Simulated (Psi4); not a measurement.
## SnH3O: field calculation

System: SnH3O, multiplicity 2, SMILES [OH][SnH2].
Method: HF/LANL2DZ, UHF, dispersion D3M(BJ), core potentials LANL2DZ, in an applied electric field (Psi4 1.11).

The geometry comes from this level: PBE0-D4/def2-TZVP (4 decimals).

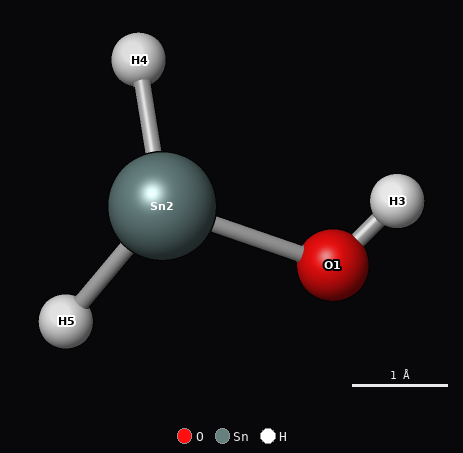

Fig. 1: The structure as given in the input (ball-and-stick view, seen on its broad side; atoms are numbered from 1 in the order of the input). Sticks mark near contacts. Bond lengths as drawn: H–O 0.96 Å, H–Sn 1.72 to 1.73 Å and O–Sn 1.98 Å.

The input (run.py)
```python
import psi4
from rdkit import Chem

psi4.set_memory(1600000000)
psi4.set_num_threads(1)
psi4.core.set_output_file('output.dat', False)

rd = Chem.SDMolSupplier('h3osn.sdf', removeHs=False, sanitize=False)[0]
xyz = rd.GetConformer().GetPositions()
atoms = '\n'.join(f'{a.GetSymbol()} {x:.4f} {y:.4f} {z:.4f}' for a, (x, y, z) in zip(rd.GetAtoms(), xyz))
mol = psi4.geometry('0 2\n' + atoms + '\nsymmetry c1\nno_reorient\nno_com')

options = {'reference': 'uhf', 'scf_type': 'disk_df', 'perturb_h': True, 'perturb_with': 'dipole', 'perturb_dipole': [-0.01, -0.0, -0.0]}
psi4.set_options(options)

result = psi4.energy("hf-d3mbj2b/LANL2DZ")
print(f'hf-d3mbj2b/LANL2DZ energy: {result:.10f} Eh')
```

File h3osn.sdf
```

     RDKit          3D

  5  4  0  0  0  0  0  0  0  0999 V2000
    0.7074   -0.7329    0.8619 O   0  0  0  0  0  0  0  0  0  0  0  0
    0.1045    0.3088   -0.7055 Sn  0  0  0  0  0  3  0  0  0  0  0  0
    0.3686   -1.6313    0.8732 H   0  0  0  0  0  0  0  0  0  0  0  0
   -1.6068    0.0613   -0.8459 H   0  0  0  0  0  0  0  0  0  0  0  0
    0.4763    1.9204   -0.2249 H   0  0  0  0  0  0  0  0  0  0  0  0
  2  1  1  0
  3  1  1  0
  4  2  1  0
  5  2  1  0
M  RAD  1   2   2
M  END
$$$$
```

Hardware: 1 thread of Intel Xeon @ 2.50GHz (Skylake/Cascade Lake), 192 GiB of memory available, shared host.

Launched with:
```bash
python run.py
```

Output
```
=> Loading Basis Set <=

    Name: LANL2DZ
    Role: ORBITAL
    Keyword: BASIS

    !!!  WARNING: ECP capability is in beta. Please check occupations closely.  !!!

   => HF-D3M(BJ): Empirical Dispersion <=

        s6 =       1.000000
        s8 =       0.713190
        a1 =       0.079541
        a2 =       3.627854

         ---------------------------------------------------------
                                   SCF
                              UHF Reference
                        1 Threads,   1525 MiB Core
         ---------------------------------------------------------

  ==> Geometry <==

    Molecular point group: c1
    Full point group: C1

    Geometry (in Angstrom), charge = 0, multiplicity = 2:

       Center              X                  Y                   Z               Mass
    ------------   -----------------  -----------------  -----------------  -----------------
         O            0.707400000000    -0.732900000000     0.861900000000    15.994914619570
         SN           0.104500000000     0.308800000000    -0.705500000000   119.902201630000
         H            0.368600000000    -1.631300000000     0.873200000000     1.007825032230
         H           -1.606800000000     0.061300000000    -0.845900000000     1.007825032230
         H            0.476300000000     1.920400000000    -0.224900000000     1.007825032230

  Running in c1 symmetry.

  Rotational constants: A =      0.98541  B =      0.17031  C =      0.15677 [cm^-1]
  Rotational constants: A =  29541.97461  B =   5105.88968  C =   4699.71454 [MHz]
  Nuclear repulsion =   19.555346065686642

  Charge       = 0
  Multiplicity = 2
  Electrons    = 15
  Nalpha       = 8
  Nbeta        = 7

  ==> Algorithm <==

  SCF Algorithm Type is DISK_DF.
  DIIS enabled.
  MOM disabled.
  Fractional occupation disabled.
  Guess Type is SAD.
  Energy threshold   = 1.00e-06
  Density threshold  = 1.00e-06
  Integral threshold = 1.00e-12

  ==> Primary Basis <==

  Basis Set: LANL2DZ
    Blend: LANL2DZ
    Number of shells: 15
    Number of basis functions: 23
    Number of Cartesian functions: 23
    Spherical Harmonics?: false
    Max angular momentum: 1

  Core potential: LANL2DZ
    Number of shells: 4
    Number of ECP primitives: 20
    Number of ECP core electrons: 46
    Max angular momentum: 3

   => Loading Basis Set <=

    Name: (LANL2DZ AUX)
    Role: JKFIT
    Keyword: DF_BASIS_SCF

  ==> Integral Setup <==

  ==> DiskDFJK: Density-Fitted J/K Matrices <==

    J tasked:                  Yes
    K tasked:                  Yes
    wK tasked:                  No
    Integrals threads:           1
    Memory [MiB]:             1144
    Algorithm:                Core
    Integral Cache:           NONE
    Schwarz Cutoff:          1E-12
    Fitting Condition:       1E-10

   => Auxiliary Basis Set <=

  Basis Set: (LANL2DZ AUX)
    Blend: DEF2-UNIVERSAL-JKFIT
    Number of shells: 89
    Number of basis functions: 462
    Number of Cartesian functions: 462
    Spherical Harmonics?: false
    Max angular momentum: 5

  Perturbing V by -0.010000 mu(x).
  Minimum eigenvalue in the overlap matrix is 6.0593402530E-02.
  Reciprocal condition number of the overlap matrix is 1.7612552878E-02.
    Using symmetric orthogonalization.

  ==> Pre-Iterations <==

  SCF Guess: Superposition of Atomic Densities via on-the-fly atomic UHF (no occupation information).

   -------------------------
    Irrep   Nso     Nmo
   -------------------------
     A         23      23
   -------------------------
    Total      23      23
   -------------------------

  ==> Iterations <==

                           Total Energy        Delta E     RMS |[F,P]|

   @DF-UHF iter SAD:   -78.85428018919060   -7.88543e+01   0.00000e+00
   @DF-UHF iter   1:   -79.74835710990462   -8.94077e-01   2.11612e-02 ADIIS/DIIS
   @DF-UHF iter   2:   -79.80625164417235   -5.78945e-02   1.72806e-02 ADIIS/DIIS
   @DF-UHF iter   3:   -79.86993087670896   -6.36792e-02   1.49463e-03 ADIIS/DIIS
   @DF-UHF iter   4:   -79.87144503938218   -1.51416e-03   3.30023e-04 ADIIS/DIIS
   @DF-UHF iter   5:   -79.87161253134366   -1.67492e-04   1.32094e-04 ADIIS/DIIS
   @DF-UHF iter   6:   -79.87164365293948   -3.11216e-05   6.44344e-05 DIIS
   @DF-UHF iter   7:   -79.87165223751862   -8.58458e-06   2.08753e-05 DIIS
   @DF-UHF iter   8:   -79.87165309831225   -8.60794e-07   7.43398e-06 DIIS
   @DF-UHF iter   9:   -79.87165321227961   -1.13967e-07   2.44551e-06 DIIS
   @DF-UHF iter  10:   -79.87165322234326   -1.00636e-08   9.63858e-07 DIIS
  Energy and wave function converged.

  ==> Post-Iterations <==

   @Spin Contamination Metric:   3.389675800E-03
   @S^2 Expected:                7.500000000E-01
   @S^2 Observed:                7.533896758E-01
   @S   Expected:                5.000000000E-01
   @S   Observed:                5.000000000E-01

    Orbital Energies [Eh]
    ---------------------

    Alpha Occupied:

       1A    -20.521224     2A     -1.288188     3A     -0.690925
       4A     -0.597303     5A     -0.497669     6A     -0.481296
       7A     -0.457007     8A     -0.325952

    Alpha Virtual:

       9A      0.081296    10A      0.154728    11A      0.170755
      12A      0.284872    13A      0.317242    14A      0.340738
      15A      0.415825    16A      0.925481    17A      0.969611
      18A      1.056195    19A      1.175335    20A      1.240118
      21A      1.292536    22A      1.736698    23A     12.063947

    Beta Occupied:

       1A    -20.516707     2A     -1.275344     3A     -0.661899
       4A     -0.575304     5A     -0.466631     6A     -0.456072
       7A     -0.435240

    Beta Virtual:

       8A      0.006803     9A      0.103741    10A      0.184072
      11A      0.189553    12A      0.296284    13A      0.350899
      14A      0.356698    15A      0.437250    16A      0.942353
      17A      0.974819    18A      1.060645    19A      1.193013
      20A      1.252771    21A      1.300423    22A      1.743180
      23A     12.069501

    Final Occupation by Irrep:
              A
    DOCC [     7 ]
    SOCC [     1 ]
    NA   [     8 ]
    NB   [     7 ]

  @DF-UHF Final Energy:   -79.87165322234326

   => Energetics <=

    Nuclear Repulsion Energy =             19.5553460656866420
    One-Electron Energy =                -149.4814565116508902
    Two-Electron Energy =                  50.1173402168869941
    Total Energy =                        -79.8716532223432552

  UHF NO Occupations:
  HONO-2 :    6  A 1.9995097
  HONO-1 :    7  A 1.9990610
  HONO-0 :    8  A 1.0000000
  LUNO+0 :    9  A 0.0009390
  LUNO+1 :   10  A 0.0004903
  LUNO+2 :   11  A 0.0001985
  LUNO+3 :   12  A 0.0000492

Computation Completed

Properties will be evaluated at   0.000000,   0.000000,   0.000000 [a0]

Properties computed using the SCF density matrix

 Multipole Moments:

 ------------------------------------------------------------------------------------
     Multipole            Electronic (a.u.)      Nuclear  (a.u.)        Total (a.u.)
 ------------------------------------------------------------------------------------

 L = 1.  Multiply by 2.5417464519 to convert [e a0] to [Debye]
 Dipole X            :        -10.1516502           10.0444613           -0.1071889
 Dipole Y            :          7.8561430           -8.0834925           -0.2273494
 Dipole Z            :         -8.4563173            7.3238226           -1.1324947
 Magnitude           :                                                    1.1600524

 ------------------------------------------------------------------------------------

	total time  =          3 seconds =       0.05 minutes
```

Standard output
```
hf-d3mbj2b/LANL2DZ energy: -79.8716532223 Eh
```

Summary

| quantity | value |
| --- | --- |
| outcome | converged |
| total energy | −79.871653 hartree |
| dispersion energy | −0.062883 hartree |
| basis functions | 23 |
| ⟨S²⟩ | 0.753 |
| dipole moment | 2.95 D |
| wall time | 5.1 s |
| peak memory | 0.24 GiB |
